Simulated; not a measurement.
# Run report: SiNH$_{5}$SF$_{2}$, nudged elastic band

SiNH$_{5}$SF$_{2}$, computed with RHF/6-31G*.

It belongs to a series of runs on one base structure; here: band between the two ends. Figures and captions count atoms from 1; the log counts them from 0 in places.

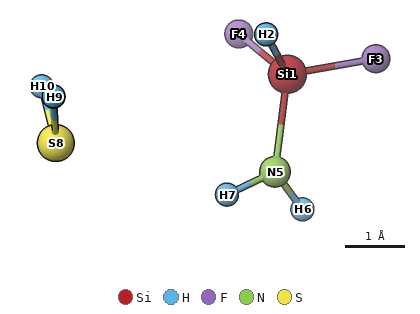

*The input geometry (ball-and-stick view, seen at a tilt; atoms are numbered from 1 in the order of the input).*

### The input
```yaml
crystal:
  periodic: [false, false, false]
  atoms:
    - { symbol: Si, position_ang: [0.588076, -0.340996, -0.046921] }
    - { symbol: H, position_ang: [0.41245, -0.492035, 1.392822] }
    - { symbol: F, position_ang: [2.104127, -0.528046, -0.461359] }
    - { symbol: F, position_ang: [0.260632, 1.174311, -0.391931] }
    - { symbol: "N", position_ang: [-0.322098, -1.4703, -0.908218] }
    - { symbol: H, position_ang: [-0.104233, -1.723601, -1.848701] }
    - { symbol: H, position_ang: [-1.27079, -1.665189, -0.666055] }
    - { symbol: S, position_ang: [-3.61238, -0.349813, 0.965137] }
    - { symbol: H, position_ang: [-3.428604, -0.44411, 2.275267] }
    - { symbol: H, position_ang: [-3.32368, 0.943479, 0.909156] }
basis:
  gaussian: { orbitals: "6-31G*" }
hamiltonian:
  xc: hf
neb:
  order_check: false
  images: 5
  f_tol: 0.05
  max_iterations: 60
  final_atoms:
    - { symbol: Si, position_ang: [-0.90716989, 0.17356681, -0.55947295] }
    - { symbol: H, position_ang: [0.57229639, -0.79111026, 3.00692796] }
    - { symbol: F, position_ang: [0.13490877, 0.67245546, 0.52167242] }
    - { symbol: F, position_ang: [-0.55209777, 0.96120434, -1.88238763] }
    - { symbol: "N", position_ang: [-0.82420919, -1.46060344, -0.95854356] }
    - { symbol: H, position_ang: [-1.10397298, -2.18491679, -0.33347483] }
    - { symbol: H, position_ang: [-0.21354073, -1.7851464, -1.67811457] }
    - { symbol: S, position_ang: [-2.78114733, 0.70494357, 0.2598285] }
    - { symbol: H, position_ang: [-3.52565793, 0.12360806, -0.672516] }
    - { symbol: H, position_ang: [0.50409065, -1.31030136, 3.51527766] }
  initial_path:
    images:
      - { positions_ang: [[0.588076, -0.340996, -0.046921], [0.41245, -0.492035, 1.392822], [2.104127, -0.528046, -0.461359], [0.260632, 1.174311, -0.391931], [-0.322098, -1.4703, -0.908218], [-0.104233, -1.723601, -1.848701], [-1.27079, -1.665189, -0.666055], [-3.61238, -0.349813, 0.965137], [-3.428604, -0.44411, 2.275267], [-3.32368, 0.943479, 0.909156]] }
      - { positions_ang: [[0.40397755, -0.24710888, -0.01631912], [0.2661269, -0.36715872, 1.54617459], [1.91903371, -0.40163896, -0.45288587], [-0.02688548, 1.21763767, -0.41574658], [-0.51532176, -1.46673317, -0.81853503], [-0.56999234, -1.83497985, -1.2330662], [-1.13004854, -1.66933095, -1.00239667], [-3.18102698, -0.20602185, 0.89170885], [-3.3208618, -0.53257899, 1.48332636], [-2.54150127, 0.61161369, 1.23693667]] }
      - { positions_ang: [[0.2198791, -0.15322176, 0.01428276], [0.11980381, -0.24228244, 1.69952718], [1.73394041, -0.27523192, -0.44441274], [-0.31440295, 1.26096434, -0.43956217], [-0.70854552, -1.46316634, -0.72885206], [-1.03575169, -1.94635869, -0.61743141], [-0.98930707, -1.6734729, -1.33873834], [-2.74967395, -0.06223069, 0.81828071], [-3.2131196, -0.62104798, 0.69138572], [-1.75932253, 0.27974839, 1.56471735]] }
      - { positions_ang: [[0.03578064, -0.05933465, 0.04488463], [-0.02651929, -0.11740616, 1.85287977], [1.54884712, -0.14882488, -0.43593961], [-0.60192043, 1.304291, -0.46337775], [-0.90176929, -1.45959951, -0.63916909], [-1.50151103, -2.05773754, -0.00179661], [-0.84856561, -1.67761485, -1.67508], [-2.31832093, 0.08156046, 0.74485256], [-3.10537739, -0.70951696, -0.10055493], [-0.9771438, -0.05211692, 1.89249802]] }
      - { positions_ang: [[-0.2785362, 0.01829917, -0.15656789], [0.17308594, -0.34197419, 2.2375625], [1.07753434, 0.12493524, -0.1167356], [-0.58531287, 1.18992878, -0.93638105], [-0.87591592, -1.45993415, -0.74562725], [-1.36899834, -2.10013062, -0.11235602], [-0.63689065, -1.7134587, -1.67609153], [-2.47259639, 0.28935483, 0.58317788], [-3.24547091, -0.43180862, -0.29120862], [-0.48339898, -0.47151173, 2.43342457]] }
      - { positions_ang: [[-0.59285305, 0.09593299, -0.35802042], [0.37269116, -0.56654223, 2.62224523], [0.60622155, 0.39869535, 0.20246841], [-0.56870532, 1.07556656, -1.40938434], [-0.85006255, -1.46026879, -0.8520854], [-1.23648566, -2.14252371, -0.22291542], [-0.42521569, -1.74930255, -1.67710305], [-2.62687186, 0.4971492, 0.42150319], [-3.38556442, -0.15410028, -0.48186231], [0.01034584, -0.89090654, 2.97435112]] }
      - { positions_ang: [[-0.90716989, 0.17356681, -0.55947295], [0.57229639, -0.79111026, 3.00692796], [0.13490877, 0.67245546, 0.52167242], [-0.55209777, 0.96120434, -1.88238763], [-0.82420919, -1.46060344, -0.95854356], [-1.10397298, -2.18491679, -0.33347483], [-0.21354073, -1.7851464, -1.67811457], [-2.78114733, 0.70494357, 0.2598285], [-3.52565793, 0.12360806, -0.672516], [0.50409065, -1.31030136, 3.51527766]] }
```

Machine: 1 thread of Arm Neoverse V1, 24 GiB of memory available, shared host.

Launched with:
```bash
dft run input.yaml --threads 1 --pin off --max-ram 2048MiB --backend cpu --events-out ev --progress --plain --runs-dir out
```

### What the program printed
```
Engine: dft, aarch64-unknown-linux-gnu
Functional definition: HF
  exchange = exact_x
  correlation = 0
949 factors; integrals over basis functions are off by at most 7.9e-4 eV
mean field evaluation 1: about -25652.0108 eV, gradient 4.2e1 eV
mean field evaluation 2: about -25652.0797 eV, gradient 4.2e1 eV
mean field evaluation 4: about -25655.5771 eV, gradient 2.8e0 eV
mean field evaluation 8: about -25655.6068 eV, gradient 2.0e-1 eV
mean field -25655.60688829 eV, -942.8261631497 hartree, gradient 2.1e-5 eV, S^2 0.000000; 0 other end points of the search recorded, 0 dependent functions left out
the calculation of the forces begins
reference -25655.60688829 eV, -942.8261631497 hartree; 30, 30 occupied and 63, 63 virtual orbitals, 949 factors
948 factors; integrals over basis functions are off by at most 1.0e-3 eV
mean field evaluation 16: about -25655.7347 eV, gradient 2.7e0 eV
mean field -25655.76447581 eV, -942.8319543844 hartree, gradient 1.3e-5 eV, S^2 0.000000; 0 other end points of the search recorded, 0 dependent functions left out
[... from here on the field's lines of each further geometry are left out, up to the last ...]
NEB iter   1: max|band force component| = 1.211e2 eV/Å  barrier→ = 50.1909 eV  barrier← = 50.3485 eV  Δτ_max = 0.2000 Å  (243 SCF iters)
NEB iter   2: max|band force component| = 3.780e1 eV/Å  barrier→ = 15.0273 eV  barrier← = 15.1848 eV  Δτ_max = 0.2000 Å  (172 SCF iters)
NEB iter   3: max|band force component| = 2.317e1 eV/Å  barrier→ = 8.7843 eV  barrier← = 8.9419 eV  Δτ_max = 0.2000 Å  (157 SCF iters)
NEB iter   4: max|band force component| = 9.551e0 eV/Å  barrier→ = 3.6998 eV  barrier← = 3.8573 eV  Δτ_max = 0.2000 Å  (158 SCF iters)
NEB iter   5: max|band force component| = 4.255e0 eV/Å  barrier→ = 2.0790 eV  barrier← = 2.2365 eV  Δτ_max = 0.2000 Å  (158 SCF iters)
NEB iter   6: max|band force component| = 3.785e0 eV/Å  barrier→ = 1.4488 eV  barrier← = 1.6064 eV  Δτ_max = 0.1994 Å  (160 SCF iters)
NEB iter   7: max|band force component| = 2.982e0 eV/Å  barrier→ = 1.5643 eV  barrier← = 1.7218 eV  Δτ_max = 0.1014 Å  (157 SCF iters)
NEB iter   8: max|band force component| = 1.690e0 eV/Å  barrier→ = 1.1332 eV  barrier← = 1.2908 eV  Δτ_max = 0.1018 Å  (155 SCF iters)
NEB iter   9: max|band force component| = 8.750e-1 eV/Å  barrier→ = 1.1450 eV  barrier← = 1.3025 eV  Δτ_max = 0.1996 Å  (164 SCF iters)
NEB iter  10: max|band force component| = 2.460e0 eV/Å  barrier→ = 1.5033 eV  barrier← = 1.6609 eV  Δτ_max = 0.1008 Å  (148 SCF iters)
NEB iter  11: max|band force component| = 1.081e0 eV/Å  barrier→ = 1.0301 eV  barrier← = 1.1877 eV  Δτ_max = 0.1993 Å  (161 SCF iters)
NEB iter  12: max|band force component| = 5.813e-1 eV/Å  barrier→ = 0.7696 eV  barrier← = 0.9272 eV  Δτ_max = 0.1948 Å  (160 SCF iters)
NEB iter  13: max|band force component| = 1.005e0 eV/Å  barrier→ = 0.6626 eV  barrier← = 0.8202 eV  CI = image 3  Δτ_max = 0.1990 Å  (162 SCF iters)
NEB iter  14: max|band force component| = 1.108e0 eV/Å  barrier→ = 0.6680 eV  barrier← = 0.8256 eV  CI = image 3  Δτ_max = 0.2000 Å  (158 SCF iters)
NEB iter  15: max|band force component| = 1.248e0 eV/Å  barrier→ = 0.7961 eV  barrier← = 0.9537 eV  CI = image 3  Δτ_max = 0.1016 Å  (161 SCF iters)
NEB iter  16: max|band force component| = 1.142e0 eV/Å  barrier→ = 0.8863 eV  barrier← = 1.0438 eV  CI = image 3  Δτ_max = 0.2000 Å  (159 SCF iters)
NEB iter  17: max|band force component| = 1.677e0 eV/Å  barrier→ = 1.5574 eV  barrier← = 1.7150 eV  CI = image 3  Δτ_max = 0.0998 Å  (160 SCF iters)
NEB iter  18: max|band force component| = 2.044e0 eV/Å  barrier→ = 1.7549 eV  barrier← = 1.9125 eV  CI = image 3  Δτ_max = 0.2000 Å  (154 SCF iters)
NEB iter  19: max|band force component| = 2.556e0 eV/Å  barrier→ = 2.2255 eV  barrier← = 2.3831 eV  CI = image 3  Δτ_max = 0.2000 Å  (162 SCF iters)
NEB iter  20: max|band force component| = 2.540e0 eV/Å  barrier→ = 3.2675 eV  barrier← = 3.4251 eV  CI = image 3  Δτ_max = 0.1973 Å  (157 SCF iters)
NEB iter  21: max|band force component| = 2.840e0 eV/Å  barrier→ = 3.3807 eV  barrier← = 3.5383 eV  CI = image 3  Δτ_max = 0.2000 Å  (163 SCF iters)
NEB iter  22: max|band force component| = 1.978e0 eV/Å  barrier→ = 3.7176 eV  barrier← = 3.8752 eV  CI = image 3  Δτ_max = 0.1967 Å  (162 SCF iters)
NEB iter  23: max|band force component| = 1.738e0 eV/Å  barrier→ = 3.6491 eV  barrier← = 3.8067 eV  CI = image 3  Δτ_max = 0.2000 Å  (155 SCF iters)
NEB iter  24: max|band force component| = 1.814e0 eV/Å  barrier→ = 3.7277 eV  barrier← = 3.8852 eV  CI = image 3  Δτ_max = 0.1570 Å  (157 SCF iters)
NEB iter  25: max|band force component| = 1.255e0 eV/Å  barrier→ = 3.5187 eV  barrier← = 3.6763 eV  CI = image 3  Δτ_max = 0.1976 Å  (158 SCF iters)
NEB iter  26: max|band force component| = 1.303e0 eV/Å  barrier→ = 3.3714 eV  barrier← = 3.5290 eV  CI = image 3  Δτ_max = 0.1979 Å  (159 SCF iters)
NEB iter  27: max|band force component| = 9.586e-1 eV/Å  barrier→ = 3.2955 eV  barrier← = 3.4531 eV  CI = image 3  Δτ_max = 0.2000 Å  (160 SCF iters)
NEB iter  28: max|band force component| = 1.064e0 eV/Å  barrier→ = 3.2839 eV  barrier← = 3.4415 eV  CI = image 3  Δτ_max = 0.1965 Å  (161 SCF iters)
NEB iter  29: max|band force component| = 4.074e-1 eV/Å  barrier→ = 3.2341 eV  barrier← = 3.3917 eV  CI = image 3  Δτ_max = 0.0933 Å  (161 SCF iters)
NEB iter  30: max|band force component| = 5.029e-1 eV/Å  barrier→ = 3.2391 eV  barrier← = 3.3967 eV  CI = image 3  Δτ_max = 0.0469 Å  (162 SCF iters)
NEB iter  31: max|band force component| = 4.424e-1 eV/Å  barrier→ = 3.2230 eV  barrier← = 3.3805 eV  CI = image 3  Δτ_max = 0.0468 Å  (163 SCF iters)
NEB iter  32: max|band force component| = 2.951e-1 eV/Å  barrier→ = 3.2098 eV  barrier← = 3.3674 eV  CI = image 3  Δτ_max = 0.0467 Å  (154 SCF iters)
NEB iter  33: max|band force component| = 2.488e-1 eV/Å  barrier→ = 3.2064 eV  barrier← = 3.3639 eV  CI = image 3  Δτ_max = 0.0467 Å  (166 SCF iters)
NEB iter  34: max|band force component| = 1.051e-1 eV/Å  barrier→ = 3.2022 eV  barrier← = 3.3598 eV  CI = image 3  Δτ_max = 0.0935 Å  (159 SCF iters)
NEB iter  35: max|band force component| = 8.553e-2 eV/Å  barrier→ = 3.2000 eV  barrier← = 3.3576 eV  CI = image 3  Δτ_max = 0.0935 Å  (156 SCF iters)
NEB iter  36: max|band force component| = 5.007e-1 eV/Å  barrier→ = 3.1999 eV  barrier← = 3.3575 eV  CI = image 3  Δτ_max = 0.0467 Å  (155 SCF iters)
NEB iter  37: max|band force component| = 1.817e-1 eV/Å  barrier→ = 3.2000 eV  barrier← = 3.3576 eV  CI = image 3  Δτ_max = 0.0934 Å  (158 SCF iters)
NEB iter  38: max|band force component| = 7.663e-2 eV/Å  barrier→ = 3.1995 eV  barrier← = 3.3571 eV  CI = image 3  Δτ_max = 0.0652 Å  (161 SCF iters)
NEB iter  39: max|band force component| = 8.148e-2 eV/Å  barrier→ = 3.1994 eV  barrier← = 3.3570 eV  CI = image 3  Δτ_max = 0.0326 Å  (133 SCF iters)
NEB iter  40: max|band force component| = 7.079e-2 eV/Å  barrier→ = 3.1994 eV  barrier← = 3.3570 eV  CI = image 3  Δτ_max = 0.0326 Å  (133 SCF iters)
NEB iter  41: max|band force component| = 6.115e-2 eV/Å  barrier→ = 3.1994 eV  barrier← = 3.3570 eV  CI = image 3  Δτ_max = 0.0326 Å  (135 SCF iters)
the calculation of the forces begins
reference -25655.74760149 eV, -942.8313342643 hartree; 30, 30 occupied and 63, 63 virtual orbitals, 950 factors
949 factors; integrals over basis functions are off by at most 6.9e-4 eV
mean field -25652.40751204 eV, -942.7085882412 hartree, gradient 1.9e-5 eV, S^2 0.000000; 1 other end points of the search recorded, 0 dependent functions left out
the calculation of the forces begins
reference -25652.40751204 eV, -942.7085882412 hartree; 30, 30 occupied and 63, 63 virtual orbitals, 949 factors
NEB iter  42: max|band force component| = 4.806e-2 eV/Å  barrier→ = 3.1994 eV  barrier← = 3.3570 eV  CI = image 3  Δτ_max = 0.0000 Å  (308 SCF iters)
```

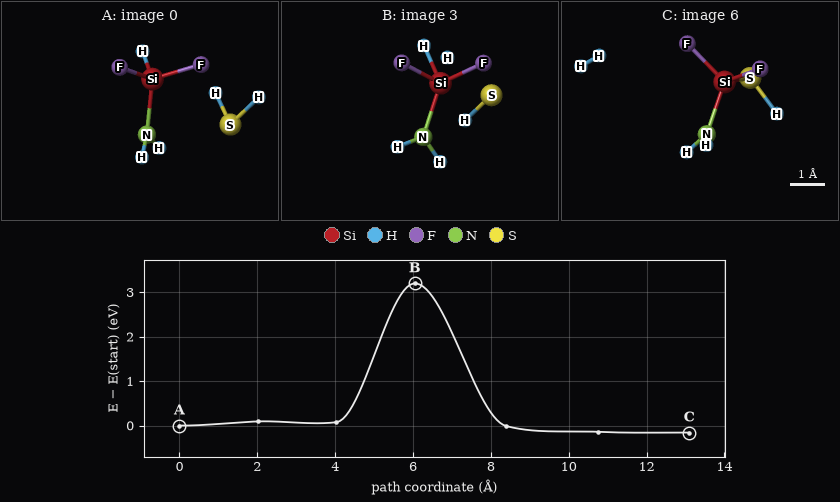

*Images of the last band (counted from 0; ball-and-stick, seen at a tilt) above the energy along the path; the line is a cubic interpolation that uses the forces.*

The highest image is number 3, 3.199 eV above the start and 3.357 eV above the end (the climbing image); the end lies 0.158 eV below the start. The path is 13.09 Å long. The band converged in 42 iterations.

```
Total energy: -25652.40751204 eV, -942.7085882412 hartree
Atom 0 at    -0.288965    -0.100150    -0.037723 Å, force    -0.003571    -0.006669    -0.001947 eV/Å
Atom 1 at    -0.128964    -0.085518     1.596819 Å, force     0.000926    -0.001512    -0.004265 eV/Å
Atom 2 at     1.290333    -0.338599    -0.061189 Å, force     0.000952     0.001559     0.000955 eV/Å
Atom 3 at    -0.347934     1.406315    -0.493357 Å, force     0.001205     0.001116    -0.000202 eV/Å
Atom 4 at    -0.781136    -1.462807    -0.870197 Å, force     0.000532     0.004966     0.005307 eV/Å
Atom 5 at    -1.720050    -1.655924    -1.135572 Å, force     0.002651    -0.000663    -0.000351 eV/Å
Atom 6 at    -0.097324    -2.054919    -1.293323 Å, force    -0.001941     0.001397     0.000908 eV/Å
Atom 7 at    -2.613841     0.277736     0.826340 Å, force    -0.001963     0.000703    -0.000417 eV/Å
Atom 8 at    -2.975767    -0.967292     1.119634 Å, force    -0.000249    -0.000170    -0.000264 eV/Å
Atom 9 at    -1.032852     0.084858     1.567765 Å, force     0.001456    -0.000726     0.000275 eV/Å
Dipole moment:     0.053479    -0.713847    -0.028284 e Å
this run last wrote the band of iteration 42 to [file]
```

### The last band as extended XYZ (Å, eV, eV/Å)
```
10
Properties=species:S:1:pos:R:3:forces:R:3 image=0 energy=-25655.60689
Si    0.5881   -0.3410   -0.0469   -0.0086  -0.0113   0.0072
H     0.4124   -0.4920    1.3928    0.0071  -0.0009  -0.0139
F     2.1041   -0.5280   -0.4614   -0.0043   0.0043   0.0029
F     0.2606    1.1743   -0.3919   -0.0031  -0.0028   0.0011
N    -0.3221   -1.4703   -0.9082   -0.0035   0.0046  -0.0017
H    -0.1042   -1.7236   -1.8487   -0.0078  -0.0006   0.0169
H    -1.2708   -1.6652   -0.6661    0.0208   0.0046  -0.0132
S    -3.6124   -0.3498    0.9651   -0.0015   0.0075   0.0126
H    -3.4286   -0.4441    2.2753   -0.0012  -0.0004  -0.0072
H    -3.3237    0.9435    0.9092    0.0022  -0.0051  -0.0047
10
Properties=species:S:1:pos:R:3:forces:R:3 image=1 energy=-25655.51366
Si    0.5206   -0.3539   -0.1114    0.0130  -0.0436   0.0122
H     0.2188   -0.4089    1.3149    0.0052  -0.0076   0.0000
F     2.0997   -0.3624   -0.2536   -0.0070   0.0027  -0.0051
F     0.0830    1.0315   -0.7389   -0.0054   0.0140   0.0005
N    -0.2383   -1.6051   -0.9469    0.0181   0.0488  -0.0312
H    -0.5167   -1.5321   -1.9012    0.0138  -0.0258  -0.0138
H    -0.5668   -2.4362   -0.5081   -0.0042  -0.0023   0.0178
S    -3.5250    0.3894    0.8761   -0.0092  -0.0039   0.0073
H    -4.0258   -0.5397    1.6794   -0.0092   0.0096   0.0168
H    -2.7459    0.9211    1.8089   -0.0150   0.0082  -0.0045
10
Properties=species:S:1:pos:R:3:forces:R:3 image=2 energy=-25655.53207
Si    0.3107   -0.2649   -0.0578    0.0312  -0.0134   0.0004
H     0.0853   -0.3046    1.3825    0.0167  -0.0148  -0.0178
F     1.8545   -0.4562   -0.3445    0.0434  -0.0049  -0.0316
F    -0.0568    1.2085   -0.5143    0.0243  -0.0104   0.0024
N    -0.4855   -1.4743   -0.9257    0.0368  -0.0028  -0.0135
H    -1.4778   -1.5072   -1.0162    0.0157   0.0127   0.0076
H    -0.0132   -1.9661   -1.6540   -0.0075   0.0006  -0.0177
S    -3.2480    0.1920    0.9711   -0.0448  -0.0063   0.0151
H    -3.4122   -0.9413    1.6396   -0.0292   0.0017   0.0414
H    -2.2535    0.6178    1.7385   -0.0866   0.0376   0.0137
10
Properties=species:S:1:pos:R:3:forces:R:3 image=3 energy=-25652.40751
Si   -0.2890   -0.1002   -0.0377   -0.0036  -0.0067  -0.0019
H    -0.1290   -0.0855    1.5968    0.0009  -0.0015  -0.0043
F     1.2903   -0.3386   -0.0612    0.0010   0.0016   0.0010
F    -0.3479    1.4063   -0.4934    0.0012   0.0011  -0.0002
N    -0.7811   -1.4628   -0.8702    0.0005   0.0050   0.0053
H    -1.7201   -1.6559   -1.1356    0.0027  -0.0007  -0.0004
H    -0.0973   -2.0549   -1.2933   -0.0019   0.0014   0.0009
S    -2.6138    0.2777    0.8263   -0.0020   0.0007  -0.0004
H    -2.9758   -0.9673    1.1196   -0.0002  -0.0002  -0.0003
H    -1.0329    0.0849    1.5678    0.0015  -0.0007   0.0003
10
Properties=species:S:1:pos:R:3:forces:R:3 image=4 energy=-25655.61822
Si   -0.6688   -0.0333   -0.4879   -0.0577   0.0112  -0.0515
H     0.0932   -0.2300    2.6674    0.0304  -0.0180   0.1523
F     0.6855   -0.1641    0.3175   -0.0919   0.0332   0.0547
F    -0.4364    1.2481   -1.3833   -0.0174  -0.0282  -0.1362
N    -0.8690   -1.5189   -1.2472   -0.0079  -0.0012  -0.0622
H    -1.7285   -1.7998   -1.6645    0.0078  -0.0247  -0.0727
H    -0.0967   -2.0983   -1.4973    0.0077  -0.0075  -0.0267
S    -2.4358    0.4617    0.5732    0.0284   0.0267  -0.0375
H    -2.6553   -0.7345    1.1060    0.0435   0.0244  -0.0008
H    -0.5846   -0.0270    2.8353    0.0571  -0.0158   0.1806
10
Properties=species:S:1:pos:R:3:forces:R:3 image=5 energy=-25655.74760
Si   -0.7057   -0.1079   -0.5223   -0.0042  -0.0068  -0.0019
H     0.3142   -0.1751    3.1783    0.0075   0.0025   0.0140
F     0.5855   -0.0290    0.3879    0.0003   0.0046   0.0023
F    -0.5281    1.0522   -1.5797   -0.0028  -0.0056  -0.0064
N    -0.8973   -1.5310   -1.4034    0.0024   0.0044  -0.0042
H    -1.2049   -2.3828   -0.9874    0.0130  -0.0161   0.0211
H    -0.4210   -1.6760   -2.2684   -0.0123   0.0110  -0.0231
S    -2.3131    0.2003    0.8158    0.0015  -0.0113   0.0075
H    -3.2822   -0.0674   -0.0496   -0.0174   0.0205  -0.0346
H    -0.2440   -0.1797    3.6480    0.0121  -0.0032   0.0253
10
Properties=species:S:1:pos:R:3:forces:R:3 image=6 energy=-25655.76448
Si   -0.9072    0.1736   -0.5595    0.0167   0.0132  -0.0090
H     0.5723   -0.7911    3.0069    0.0017   0.0071  -0.0068
F     0.1349    0.6725    0.5217   -0.0098  -0.0069  -0.0091
F    -0.5521    0.9612   -1.8824   -0.0025  -0.0088   0.0138
N    -0.8242   -1.4606   -0.9585    0.0008   0.0133   0.0031
H    -1.1040   -2.1849   -0.3335   -0.0038  -0.0063   0.0043
H    -0.2135   -1.7851   -1.6781    0.0064  -0.0091  -0.0094
S    -2.7811    0.7049    0.2598   -0.0101   0.0077   0.0115
H    -3.5257    0.1236   -0.6725    0.0003  -0.0034  -0.0060
H     0.5041   -1.3103    3.5153    0.0002  -0.0069   0.0076
```

### Summary

```csv
quantity,value
outcome,converged
"highest image above the start",3.199 eV
"highest image above the end",3.357 eV
wall time,7.5 min
peak memory,0.18 GiB
```

Whether the highest image is a saddle point, and of what order, was not checked.
